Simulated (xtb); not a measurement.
**Frequency calculation of C4H2N (part 1 of 2)**

The run: frequency calculation of C4H2N (1-cyano propargyl radical), multiplicity 2, SMILES C#C[CH]C#N. Method and program: GFN2-xTB (xtb 6.7.1 later snapshot).

The geometry was optimised with GFN2-xTB.

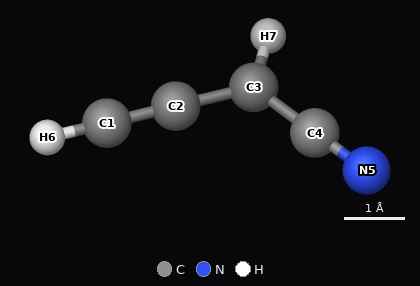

The structure (ball-and-stick view, seen at a tilt; atoms are numbered from 1 in the order of the input).

**Input (struc.xyz)**
```
7
1-cyano propargyl radical
C     -0.561550    -0.433013     1.764712
C     -0.001710    -0.225349     0.708795
C      0.621820     0.013419    -0.489839
C     -0.066219     0.515945    -1.574544
N     -0.629805     0.936519    -2.491092
H     -1.039671    -0.614617     2.680699
H      1.677136    -0.192914    -0.598720
```

Hardware: 1 thread of Arm Neoverse V1, 24 GiB of memory available, shared host.

Launch command:
```bash
xtb struc.xyz --uhf 1 --ptb --hess --raman > xtb.out
```

**The program's output**
```
* xtb version 6.7.1
   ID    Z sym.   atoms
    1    6 C      1-4
    2    7 N      5
    3    1 H      6, 7

           -------------------------------------------------
          |                Calculation Setup                |
           -------------------------------------------------

          program call               : xtb struc.xyz --uhf 1 --ptb --hess --raman
          coordinate file            : struc.xyz
          omp threads                :                     1

           -------------------------------------------------
          |                 G F N 2 - x T B                 |
           -------------------------------------------------

      * Hamiltonian:
        H0-scaling (s, p, d)           1.850000    2.230000    2.230000
        zeta-weighting                 0.500000
      * Dispersion:
        s8                             2.700000
        a1                             0.520000
        a2                             5.000000
        s9                             5.000000
      * Repulsion:
        kExp                           1.500000    1.000000
        rExp                           1.000000
      * Coulomb:
        alpha                          2.000000
        third order                    shell-resolved
        anisotropic                    true
        a3                             3.000000
        a5                             4.000000
        cn-shift                       1.200000
        cn-exp                         4.000000
        max-rad                        5.000000

          ...................................................
          :                      SETUP                      :
          :.................................................:
          :  # basis functions                  22          :
          :  # atomic orbitals                  22          :
          :  # shells                           12          :
          :  # electrons                        23          :
          :  max. iterations                   250          :
          :  Hamiltonian                  GFN2-xTB          :
          :  restarted?                      false          :
          :  GBSA solvation                  false          :
          :  PC potential                    false          :
          :  electronic temp.          300.0000000     K    :
          :  accuracy                    1.0000000          :
          :  -> integral cutoff          0.2500000E+02      :
          :  -> integral neglect         0.1000000E-07      :
          :  -> SCF convergence          0.1000000E-05 Eh   :
          :  -> wf. convergence          0.1000000E-03 e    :
          :  Broyden damping             0.4000000          :
          :  net charge                          0          :
          :  unpaired electrons                  1          :
          ...................................................

 iter      E             dE          RMSdq      gap      omega  full diag
   1    -12.6136915 -0.126137E+02  0.843E+00    4.50       0.0  T
   2    -12.6186482 -0.495667E-02  0.544E+00    4.17       1.0  T
   3    -12.5782427  0.404054E-01  0.369E+00    4.33       1.0  T
   4    -12.6423325 -0.640898E-01  0.575E-01    4.21       1.0  T
   5    -12.6442705 -0.193797E-02  0.282E-01    4.17       1.0  T
   6    -12.6445798 -0.309351E-03  0.906E-02    4.16       1.0  T
   7    -12.6446013 -0.214758E-04  0.335E-02    4.17       1.1  T
   8    -12.6446043 -0.305720E-05  0.139E-02    4.17       2.7  T
   9    -12.6446046 -0.313556E-06  0.328E-03    4.17      11.5  T
  10    -12.6446047 -0.320887E-07  0.121E-03    4.17      31.3  T
  11    -12.6446047 -0.676296E-09  0.195E-04    4.17     193.4  T
  12    -12.6446047 -0.191651E-10  0.143E-04    4.17     264.0  T

   *** convergence criteria satisfied after 12 iterations ***

         #    Occupation            Energy/Eh            Energy/eV
      -------------------------------------------------------------
         1        2.0000           -0.6576283             -17.8950
       ...           ...                  ...                  ...
         6        2.0000           -0.5198491             -14.1458
         7        2.0000           -0.5072967             -13.8042
         8        2.0000           -0.4694820             -12.7753
         9        2.0000           -0.4677197             -12.7273
        10        2.0000           -0.4511005             -12.2751
        11        2.0000           -0.4246805             -11.5561
        12        1.0000           -0.3707602             -10.0889 (HOMO)
        13                         -0.2174477              -5.9171 (LUMO)
        14                         -0.2026401              -5.5141
        15                         -0.1894054              -5.1540
        16                         -0.1114046              -3.0315
        17                          0.0512458               1.3945
       ...                                ...                  ...
        22                          1.3751966              37.4210
      -------------------------------------------------------------
                  HL-Gap            0.1533124 Eh            4.1718 eV
             Fermi-level           -0.3459122 Eh           -9.4127 eV

 SCC (total)                   0 d,  0 h,  0 min,  0.003 sec
 SCC setup                      ...        0 min,  0.000 sec (  1.786%)
 Dispersion                     ...        0 min,  0.000 sec (  1.153%)
 classical contributions        ...        0 min,  0.000 sec (  0.175%)
 integral evaluation            ...        0 min,  0.000 sec ( 10.206%)
 iterations                     ...        0 min,  0.002 sec ( 57.189%)
 molecular gradient             ...        0 min,  0.001 sec ( 20.531%)
 printout                       ...        0 min,  0.000 sec (  8.497%)

         :::::::::::::::::::::::::::::::::::::::::::::::::::::
         ::                     SUMMARY                     ::
         :::::::::::::::::::::::::::::::::::::::::::::::::::::
         :: total energy             -12.332388500895 Eh    ::
         :: gradient norm              0.000093865646 Eh/a0 ::
         :: HOMO-LUMO gap              4.171844063534 eV    ::
         ::.................................................::
         :: SCC energy               -12.644604770199 Eh    ::
         :: -> isotropic ES            0.009359686891 Eh    ::
         :: -> anisotropic ES         -0.000557424027 Eh    ::
         :: -> anisotropic XC          0.027392305315 Eh    ::
         :: -> dispersion             -0.003428158742 Eh    ::
         :: repulsion energy           0.312216269304 Eh    ::
         :: add. restraining           0.000000000000 Eh    ::
         :: total charge               0.000000000000 e     ::
         :::::::::::::::::::::::::::::::::::::::::::::::::::::

           -------------------------------------------------
          |                Numerical Hessian                |
           -------------------------------------------------
step length          :   0.00500
SCC accuracy         :   0.30000
Hessian scale factor :   1.00000
frozen atoms in %    :   0.00000    0
RMS gradient         :   0.00009
estimated CPU  time      0.00 min
Hessian matrix computed using GFN2-xTB.

           -------------------------------------------------
          |                      P T B                      |
           -------------------------------------------------

                              @@@ @

Calculating vibrational intensities using PTB ...
estimated CPU  time      0.02 min
... done.

writing file <hessian>, containing the non-mass-weighted Hessian matrix in atomic units (Eₕ/Bohr²).

 projected vibrational frequencies (cm⁻¹)
eigval :       -0.00    -0.00    -0.00     0.00     0.00     0.00
eigval :      127.02   320.59   323.20   364.11   543.18   545.43
eigval :      638.60   652.50   985.64  1095.67  1319.58  2125.98
eigval :     2273.25  3058.46  3390.88
           -------------------------------------------------
          |                Property Printout                |
           -------------------------------------------------

    * Orbital Energies and Occupations

         #    Occupation            Energy/Eh            Energy/eV
      -------------------------------------------------------------
         1        2.0000           -0.6576276             -17.8950
         2        2.0000           -0.6468383             -17.6014
         3        2.0000           -0.6303769             -17.1534
         4        2.0000           -0.5723476             -15.5744
         5        2.0000           -0.5479410             -14.9102
         6        2.0000           -0.5198486             -14.1458
         7        2.0000           -0.5072962             -13.8042
         8        2.0000           -0.4694821             -12.7753
         9        2.0000           -0.4677195             -12.7273
        10        2.0000           -0.4511004             -12.2751
        11        2.0000           -0.4246810             -11.5562
        12        1.0000           -0.3707598             -10.0889 (HOMO)
        13                         -0.2174475              -5.9170 (LUMO)
        14                         -0.2026397              -5.5141
        15                         -0.1894051              -5.1540
        16                         -0.1114040              -3.0315
        17                          0.0512463               1.3945
        18                          0.1761794               4.7941
        19                          0.3020252               8.2185
        20                          0.4274690              11.6320
        21                          1.1550355              31.4301
        22                          1.3751969              37.4210
      -------------------------------------------------------------
                  HL-Gap            0.1533124 Eh            4.1718 eV
             Fermi-level           -0.3459120 Eh           -9.4127 eV

     #   Z          covCN         q      C6AA      α(0)
     1   6          1.910    -0.074    33.118     9.294
     2   6          1.978     0.014    30.695     8.947
     3   6          2.888    -0.008    28.220     8.709
     4   6          1.907     0.120    28.146     8.568
     5   7          0.911    -0.232    26.084     7.386
     6   1          0.928     0.099     1.793     2.094
Molecule has the following symmetry elements: (sigma)
It seems to be the Cs point group
     7   1          0.926     0.081     1.972     2.196

 Mol. C6AA /au·bohr⁶  :        884.230369
 Mol. C8AA /au·bohr⁸  :      22874.256844
 Mol. α(0) /au        :         47.194945

Wiberg/Mayer (AO) data.
largest (>0.10) Wiberg bond orders for each atom

 ---------------------------------------------------------------------------
     #   Z sym  total        # sym  WBO       # sym  WBO       # sym  WBO
```
